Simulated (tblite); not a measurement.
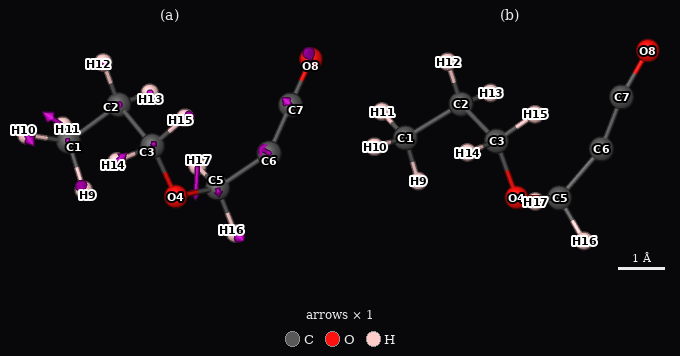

The structure of C$_{6}$H$_{9}$O$_{2}$ (multiplicity 2) before (left) and after (right) a relaxation, at one scale. The purple arrows give the displacements, at their true length.

A ball-and-stick model, seen face on.

Theory: tblite 0.8.0, GFN2-xTB geometry optimisation, gas phase. 

Question: What changed between the two?

Answer: Over 95 geometry steps the energy falls by 1.306 eV. O8 moves most after the best rigid fit: 0.85 Å. Largest moves by element: O 0.85 Å, H 0.79 Å, C 0.72 Å. Near-neighbour distances that change, for instance: C7–O8 1.256 → 1.181 Å, C6–C7 1.310 → 1.258 Å, C5–C6 1.479 → 1.431 Å, C3–O4 1.364 → 1.410 Å. Bond angles that change, for instance: C5–C6–C7 122.3° → 154.8°, C6–C7–O8 179.2° → 168.7°, O4–C5–C6 109.3° → 119.5°. Among other motions, groups turn about C5–C6 by about 115°, C1–C2 by about 25°, O4–C5 by about 25°. Cost: 0.57 s on 1 thread of Arm Neoverse V1, with other jobs on the host.
